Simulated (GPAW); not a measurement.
**TPSS/plane waves (scalar-relativistic datasets, plane-wave cutoff 600 eV) run of P2H2 (phosphanylidenephosphane)**

Wanted: a geometry optimisation of P2H2 (phosphanylidenephosphane). The job is set up through an ASE script.

The calculation is run with GPAW 26.7.0.

3 further runs of the same task are left out: 3 set aside as unsound or not needed.

## Step 1: The structure to begin with

P2H2: 4 atoms, total charge 0, spin state singlet. SMILES: `[H]/P=P\[H]`. The shape is built from the SMILES string. The run starts from this shape.

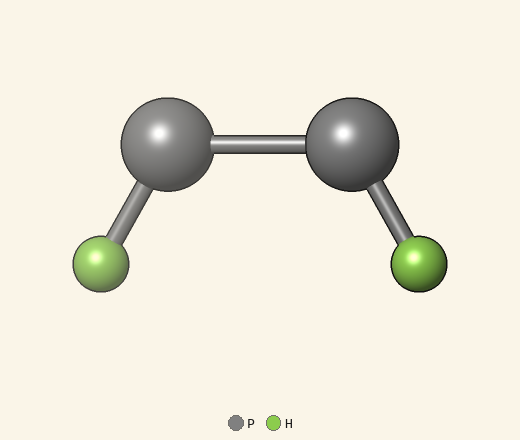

The structure, seen from a chosen angle (phosphorus grey, hydrogen green).

## Step 2: A structure relaxation at TPSS/plane waves (scalar-relativistic datasets, plane-wave cutoff 600 eV)

File H2P2_relax.py:

```python
from ase import Atoms
from ase.io import write
from ase.optimize import BFGSLineSearch
from gpaw import GPAW, PW
from rdkit import Chem
from rdkit.Chem import AllChem

# Set up the molecule
rd = Chem.AddHs(Chem.MolFromSmiles('P=P'))
AllChem.EmbedMolecule(rd, randomSeed=338)
AllChem.UFFOptimizeMolecule(rd)
system = Atoms([a.GetSymbol() for a in rd.GetAtoms()], positions=rd.GetConformer().GetPositions())
write('start.xyz', system)
system.center(vacuum=4.5)

# GPAW settings
calc = GPAW(mode=PW(600),
            xc='TPSS',
            nbands=-10,
            mixer={'name': 'pulay', 'beta': 0.1, 'nmaxold': 5, 'weight': 1.0},
            maxiter=60,
            txt='-')
system.calc = calc

opt = BFGSLineSearch(system, trajectory='H2P2.traj')
converged = opt.run(fmax=0.05, steps=40)
print('Converged:', converged)
print(f'Final energy            {system.get_potential_energy():.5f} eV')
write('relaxed.xyz', system)
```

Launch:

```sh
$ OMP_NUM_THREADS=1 python H2P2_relax.py
```

Log:

```text
[00:00:00] UFFTYPER: Warning: hybridization set to SP3 for atom 0
[00:00:00] UFFTYPER: Warning: hybridization set to SP3 for atom 1
[00:00:00] UFFTYPER: Warning: hybridization set to SP3 for atom 0
[00:00:00] UFFTYPER: Warning: hybridization set to SP3 for atom 1
  __  _  _
 | _ |_)|_||  |
 |__||  | ||/\| - 26.7.0

units:  Angstrom and eV
cores:  1
OpenMP: False

Versions:
  Python: 3.12.14
  ASE:    3.29.0
  Numpy:  2.5.5
  Scipy:  1.18.1
  Libxc:  7.0.0

        _gpaw.cpython-312-x86_64-linux-gnu.so

Input parameters:
  mode=PW(ecut=600.0),
  maxiter=60,
  mixer=Pulay(name='pulay', nmaxold=5, beta=0.1, weight=1.0, sigma=0.015, g_ss=None),
  nbands=-10,
  xc=XC(name='TPSS')

Diagonalizing LCAO Hamiltonian
Converting LCAO to pw mode
       .------------------------------.
      /|                              |
     / |                              |
    /  |                              |
   /   |                              |
  /    |                              |
 *     |                              |
 |     |                              |
 |     |         P    P               |
 |     |       H       H              |
 |     |                              |
 |     .------------------------------.
 |    /                              /
 |   /                              /
 |  /                              /
 | /                              /
 |/                              /
 *------------------------------*

Atoms  # Å, Bohr magnetons
|   | symbol |        x |        y |        z |    initial magnetic moments |
|---|--------|----------|----------|----------|-----------------------------|
| 0 |      P | 5.217766 | 5.762296 | 4.509660 | ( 0.0000,  0.0000,  0.0000) |
| 1 |      P | 7.216349 | 5.774859 | 4.500000 | ( 0.0000,  0.0000,  0.0000) |
| 2 |      H | 4.500000 | 4.500000 | 4.552204 | ( 0.0000,  0.0000,  0.0000) |
| 3 |      H | 7.950304 | 4.521689 | 4.535524 | ( 0.0000,  0.0000,  0.0000) |

Unit cell  # Å
| periodic |         x |         y |        z |   lengths |    angles |
|----------|-----------|-----------|----------|-----------|-----------|
|       no | 12.450304 |  0.000000 | 0.000000 | 12.450304 | 90.000000 |
|       no |  0.000000 | 10.274859 | 0.000000 | 10.274859 | 90.000000 |
|       no |  0.000000 |  0.000000 | 9.052204 |  9.052204 | 90.000000 |

Number of symmetries: 1
Symmetry operations  # r_c * U_cc + t_c -> r_c
|   | kind |            matrix            |
|---|------|------------------------------|
| 0 |  E   |  1, 0, 0,  0, 1, 0,  0, 0, 1 |

BZ-sampling:
  Number of BZ points: 1
  Number of IBZ points: 1

  Monkhorst-Pack size: [1, 1, 1]
  Monkhorst-Pack shift: [0, 0, 0]

K-points  # in reciprocal-cell coordinates
|   |                                coordinates |     weight |
|---|--------------------------------------------|------------|
| 0 | (  0.00000000,   0.00000000,   0.00000000) | 1.00000000 |

Plane wave coefficients: 19281
Cutoff: 600.0 eV

Spin-components: 1 (collinear spins)
Bands:           16
Projectors:      16
Spin-degeneracy: 2
Datatype:        float64

  Storage: CPU
  Wave functions: 4_935_936 bytes (4_935_936 per core)
  Projectors: 6_478_416 bytes (6_478_416 per core)

Parallelization:
  kpt:    1
  domain: 1
  band:   1

Density:
  Valence electrons: 12.0
  Components: 1
  Grid points: [72 60 54]
  Charge: 0.0  # |e|

Potential:
  Grid points: [72 60 54]

species:
  P:
    name:    Phosphorus
    Z:       15.0
    valence: 5
    core:    10
    charge:  0.0  # [|e|]
    file:    P.PBE.gz
    compensation charges:
      type: gauss
      rc: 0.30  # [Å]
      lmax: 2
    cutoffs:
      filter: 1.69  # [Å]
      core: 1.81  # [Å]
    projectors
    | kind |    occ | energy [eV] | rcut [Å] |
    |------|--------|-------------|----------|
    |   3s |  2.000 |     -13.968 |    0.953 |
    |   3p |  3.000 |      -5.506 |    0.953 |
    |    s |        |      13.244 |    0.953 |
    |    p |        |      21.705 |    0.953 |
    |    d |        |       0.000 |    0.953 |

    Using partial waves for P as LCAO basis

  H:
    name:    Hydrogen
    Z:       1.0
    valence: 1
    core:    0
    charge:  0.0  # [|e|]
    file:    H.PBE.gz
    compensation charges:
      type: gauss
      rc: 0.15  # [Å]
      lmax: 2
    cutoffs:
      filter: 0.85  # [Å]
      core: 0.53  # [Å]
    projectors
    | kind |    occ | energy [eV] | rcut [Å] |
    |------|--------|-------------|----------|
    |   1s |  1.000 |      -6.494 |    0.476 |
    |    s |        |      20.717 |    0.476 |
    |    p |        |       0.000 |    0.476 |

    Using partial waves for H as LCAO basis

Reference energy: -18630.807642  # eV

eigensolver:
  PPCG
  Converge bands: occupied
  niter=2

density mixing:
  Pulay-Mixer
  Linear mixing parameters: 0.1
  Old densities: 5
  No metric

occupation numbers:
  # Zero width

poisson solver:
  ecut: 4800.0  # eV

xc functional:
  name: TPSS with 2 nearest neighbor stencil

Initialization done in: 3.539 s

convergence criteria:
- Maximum [total energy] change in last 3 cyles: 0.0005 eV / valence electron
- Maximum integral of absolute [dens]ity change: 0.0001 electrons / valence electron
- Maximum integral of absolute [eigenst]ate change: 4e-08 eV^2 / valence electron
maximum number of iterations: 60

SCF iterations
|iter     |     time |      energy | eigst |  dens |
|---------|----------|-------------|-------|-------|
|iter:   1| 00:00:04 |  -15.659255 | +0.48 |       |
|iter:   2| 00:00:07 |  -25.969219 | -0.68 | -0.82 |
|iter:   3| 00:00:09 |  -25.863880 | -2.15 | -0.81 |
[... 12 lines of this table left out ...]
|iter:  16| 00:00:43 |  -25.550551c| -7.59c| -4.30c|

Converged in 16 steps
[... 12 lines left out ...]
  Free energy:     -25.550551
[... 2 lines left out ...]
dipole moment: (0.001798, -0.279486, 0.008803)  # |e|*Ang
[... 66 lines left out ...]
convergence criteria:
- Maximum [total energy] change in last 3 cyles: 0.0005 eV / valence electron
[... 13 lines left out ...]
Converged in 14 steps
[... 12 lines left out ...]
  Free energy:     -25.453577
[... 2 lines left out ...]
dipole moment: (0.001611, -0.273113, 0.008490)  # |e|*Ang
[... 64 lines left out ...]
convergence criteria:
- Maximum [total energy] change in last 3 cyles: 0.0005 eV / valence electron
[... 13 lines left out ...]
Converged in 11 steps
[... 12 lines left out ...]
  Free energy:     -25.599925
[... 2 lines left out ...]
dipole moment: (0.001741, -0.280157, 0.008770)  # |e|*Ang
[... 65 lines left out ...]
convergence criteria:
- Maximum [total energy] change in last 3 cyles: 0.0005 eV / valence electron
[... 13 lines left out ...]
Converged in 11 steps
[... 12 lines left out ...]
  Free energy:     -25.720174
[... 2 lines left out ...]
dipole moment: (0.001390, -0.251538, 0.007769)  # |e|*Ang
[... 65 lines left out ...]
convergence criteria:
- Maximum [total energy] change in last 3 cyles: 0.0005 eV / valence electron
[... 13 lines left out ...]
Converged in 10 steps
[... 12 lines left out ...]
  Free energy:     -25.891170
[... 2 lines left out ...]
dipole moment: (0.002086, -0.232060, 0.007708)  # |e|*Ang
[... 65 lines left out ...]
convergence criteria:
- Maximum [total energy] change in last 3 cyles: 0.0005 eV / valence electron
[... 13 lines left out ...]
Converged in 11 steps
[... 12 lines left out ...]
  Free energy:     -25.946667
[... 2 lines left out ...]
dipole moment: (0.002258, -0.228040, 0.007763)  # |e|*Ang
[... 65 lines left out ...]
convergence criteria:
- Maximum [total energy] change in last 3 cyles: 0.0005 eV / valence electron
[... 13 lines left out ...]
Converged in 10 steps
[... 12 lines left out ...]
  Free energy:     -25.951217
[... 2 lines left out ...]
dipole moment: (0.001525, -0.224845, 0.007161)  # |e|*Ang
[... 48 lines left out ...]
Atoms  # Å, Bohr magnetons
|   | symbol |        x |        y |        z |    initial magnetic moments |
|---|--------|----------|----------|----------|-----------------------------|
| 0 |      P | 5.193722 | 5.835236 | 4.507394 | ( 0.0000,  0.0000,  0.0000) |
| 1 |      P | 7.239049 | 5.851393 | 4.497432 | ( 0.0000,  0.0000,  0.0000) |
| 2 |      H | 4.974433 | 4.431570 | 4.551827 | ( 0.0000,  0.0000,  0.0000) |
| 3 |      H | 7.476688 | 4.444371 | 4.539874 | ( 0.0000,  0.0000,  0.0000) |

Unit cell  # Å
| periodic |         x |         y |        z |   lengths |    angles |
|----------|-----------|-----------|----------|-----------|-----------|
|       no | 12.450304 |  0.000000 | 0.000000 | 12.450304 | 90.000000 |
|       no |  0.000000 | 10.274859 | 0.000000 | 10.274859 | 90.000000 |
|       no |  0.000000 |  0.000000 | 9.052204 |  9.052204 | 90.000000 |

Initialization done in: 1.940 s

convergence criteria:
- Maximum [total energy] change in last 3 cyles: 0.0005 eV / valence electron
- Maximum integral of absolute [dens]ity change: 0.0001 electrons / valence electron
- Maximum integral of absolute [eigenst]ate change: 4e-08 eV^2 / valence electron
maximum number of iterations: 60

SCF iterations
|iter     |     time |      energy | eigst |  dens |
|---------|----------|-------------|-------|-------|
|iter:   1| 00:03:52 |  -25.951395c| -3.94 |       |
|iter:   2| 00:03:55 |  -25.951295c| -5.14 | -2.53 |
|iter:   3| 00:03:58 |  -25.951180c| -5.25 | -2.74 |
|iter:   4| 00:04:00 |  -25.951162c| -5.62 | -3.08 |
|iter:   5| 00:04:03 |  -25.951160c| -6.49 | -3.35 |
|iter:   6| 00:04:06 |  -25.951160c| -6.63 | -3.50 |
|iter:   7| 00:04:08 |  -25.951160c| -7.75c| -4.05c|

Converged in 7 steps
SCF loop duration: 16.700 s (2.386 s/step)
Energy contributions relative to reference atoms: (reference = -18630.807642)

Energy contributions:
  Kinetic:          15.206245
  Coulomb:         -17.529489
  Zero:             -0.081389
  External:          0.000000
  Xc:              -23.546526
  Entropy:           0.000000
  Spinorbit:         0.000000
  ----------------------------
  Free energy:     -25.951160
  Extrapolated:    -25.951160

dipole moment: (0.001212, -0.225713, 0.006739)  # |e|*Ang

Fermi level: -4.952
Eigenvalues  # (at kpt = [0.000, 0.000, 0.000])
| band index |      eig [eV] | occ [0-2] |
|------------|---------------|-----------|
|          0 |       -16.983 |     2.000 |
|          1 |       -13.326 |     2.000 |
|          2 |        -9.918 |     2.000 |
[... 10 lines of this table left out ...]
|         13 |         1.429 |     0.000 |
|        ... |               |           |
|         15 |         1.741 |     0.000 |

Gap: 3.204 eV
Transition (v -> c):
  (s=0, k=0, n=5, [0.00, 0.00, 0.00]) -> (s=0, k=0, n=6, [0.00, 0.00, 0.00])
No difference between direct/indirect transitions
vacuum-level: 0.387  # V

Forces  # eV/Ang
|        x |        y |        z |
|----------|----------|----------|
|  0.00814 |  0.08879 | -0.00295 |  # P    0
| -0.00262 | -0.05789 |  0.00174 |  # P    1
| -0.00281 | -0.08130 |  0.00201 |  # H    2
| -0.00336 |  0.04097 | -0.00153 |  # H    3

Force computation time: 0.328  # s
       .------------------------------.
      /|                              |
     / |                              |
    /  |                              |
   /   |                              |
  /    |                              |
 *     |                              |
 |     |                              |
 |     |         P    P               |
 |     |        H     H               |
 |     |                              |
 |     .------------------------------.
 |    /                              /
 |   /                              /
 |  /                              /
 | /                              /
 |/                              /
 *------------------------------*

Atoms  # Å, Bohr magnetons
|   | symbol |        x |        y |        z |    initial magnetic moments |
|---|--------|----------|----------|----------|-----------------------------|
| 0 |      P | 5.194520 | 5.837079 | 4.507340 | ( 0.0000,  0.0000,  0.0000) |
| 1 |      P | 7.238346 | 5.850931 | 4.497454 | ( 0.0000,  0.0000,  0.0000) |
| 2 |      H | 4.973185 | 4.429970 | 4.551911 | ( 0.0000,  0.0000,  0.0000) |
| 3 |      H | 7.477885 | 4.444774 | 4.539871 | ( 0.0000,  0.0000,  0.0000) |

Unit cell  # Å
| periodic |         x |         y |        z |   lengths |    angles |
|----------|-----------|-----------|----------|-----------|-----------|
|       no | 12.450304 |  0.000000 | 0.000000 | 12.450304 | 90.000000 |
|       no |  0.000000 | 10.274859 | 0.000000 | 10.274859 | 90.000000 |
|       no |  0.000000 |  0.000000 | 9.052204 |  9.052204 | 90.000000 |

Initialization done in: 1.963 s

convergence criteria:
- Maximum [total energy] change in last 3 cyles: 0.0005 eV / valence electron
- Maximum integral of absolute [dens]ity change: 0.0001 electrons / valence electron
- Maximum integral of absolute [eigenst]ate change: 4e-08 eV^2 / valence electron
maximum number of iterations: 60

SCF iterations
|iter     |     time |      energy | eigst |  dens |
|---------|----------|-------------|-------|-------|
|iter:   1| 00:04:11 |  -25.951402c| -4.45 |       |
|iter:   2| 00:04:14 |  -25.951372c| -5.68 | -2.80 |
|iter:   3| 00:04:17 |  -25.951337c| -5.74 | -3.00 |
|iter:   4| 00:04:19 |  -25.951332c| -6.13 | -3.34 |
|iter:   5| 00:04:22 |  -25.951331c| -7.01 | -3.61 |
|iter:   6| 00:04:25 |  -25.951331c| -7.13 | -3.76 |
|iter:   7| 00:04:27 |  -25.951331c| -7.51c| -4.30c|

Converged in 7 steps
SCF loop duration: 16.319 s (2.331 s/step)
Energy contributions relative to reference atoms: (reference = -18630.807642)

Energy contributions:
  Kinetic:          15.192570
  Coulomb:         -17.523095
  Zero:             -0.081413
  External:          0.000000
  Xc:              -23.539393
  Entropy:           0.000000
  Spinorbit:         0.000000
  ----------------------------
  Free energy:     -25.951331
  Extrapolated:    -25.951331

dipole moment: (0.001787, -0.225043, 0.007242)  # |e|*Ang

Fermi level: -4.952
Eigenvalues  # (at kpt = [0.000, 0.000, 0.000])
| band index |      eig [eV] | occ [0-2] |
|------------|---------------|-----------|
|          0 |       -16.985 |     2.000 |
|          1 |       -13.318 |     2.000 |
|          2 |        -9.918 |     2.000 |
[... 10 lines of this table left out ...]
|         13 |         1.428 |     0.000 |
|        ... |               |           |
|         15 |         1.741 |     0.000 |

Gap: 3.211 eV
Transition (v -> c):
  (s=0, k=0, n=5, [0.00, 0.00, 0.00]) -> (s=0, k=0, n=6, [0.00, 0.00, 0.00])
No difference between direct/indirect transitions
vacuum-level: 0.387  # V

Forces  # eV/Ang
|        x |        y |        z |
|----------|----------|----------|
| -0.02705 |  0.00948 | -0.00025 |  # P    0
|  0.02947 | -0.03028 |  0.00077 |  # P    1
|  0.00450 | -0.00713 | -0.00027 |  # H    2
| -0.00716 |  0.02990 | -0.00114 |  # H    3

Force computation time: 0.326  # s
BFGSLineSearch:    6[  8] hh:mm:ss      -25.951331       0.0423
Converged: True
Final energy            -25.95133 eV
```

Wall time 4.5 min (1 thread of Intel Xeon 6975P-C (Granite Rapids), shared host); peak memory 0.61 GiB.

Steps, from the record of the run:

| step | energy from the first frame kept (eV) | largest force (eV/Å) |
| --- | --- | --- |
| 0 | 0.0000 | 0.9927 |
| 1 | -0.0494 | 0.6788 |
| 2 | -0.1696 | 0.7857 |
| 3 | -0.3406 | 0.6385 |
| 4 | -0.3961 | 0.3845 |
| 5 | -0.4007 | 0.0811 |
| 6 | -0.4008 | 0.0423 |

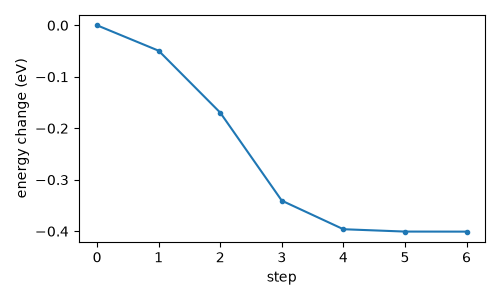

Energy along the run.

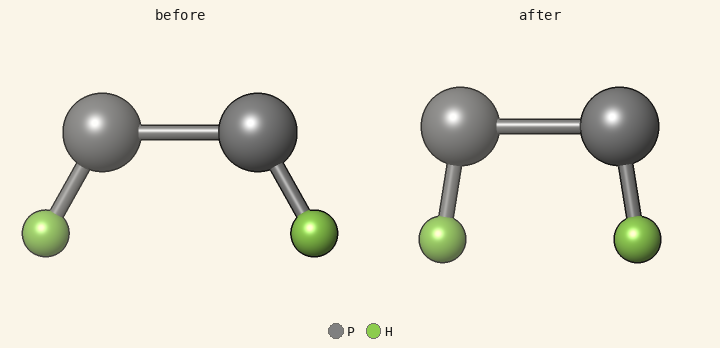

Before and after, at one scale.

After the run. Bond lengths: P1–P2 2.044 Å, P1–H3 1.425 Å, P2–H4 1.427 Å. Angles: P1–P2–H4 99.3°, P2–P1–H3 99.3°.

## Step 3: Results

At TPSS/plane waves (scalar-relativistic datasets, plane-wave cutoff 600 eV):

```
                                              quantity        value
energy as printed (from the program's reference atoms)  -25.9513 eV
                                         dipole moment       1.08 D
                   HOMO energy (from the vacuum level)     -6.94 eV
                   LUMO energy (from the vacuum level)     -3.73 eV
                                         HOMO–LUMO gap      3.21 eV
```

What this shows: At the final geometry: Bond lengths: P1–P2 2.044 Å, P1–H3 1.425 Å, P2–H4 1.427 Å. Angles: P1–P2–H4 99.3°, P2–P1–H3 99.3°. The optimisation took 6 steps and changed the energy by -0.401 eV.
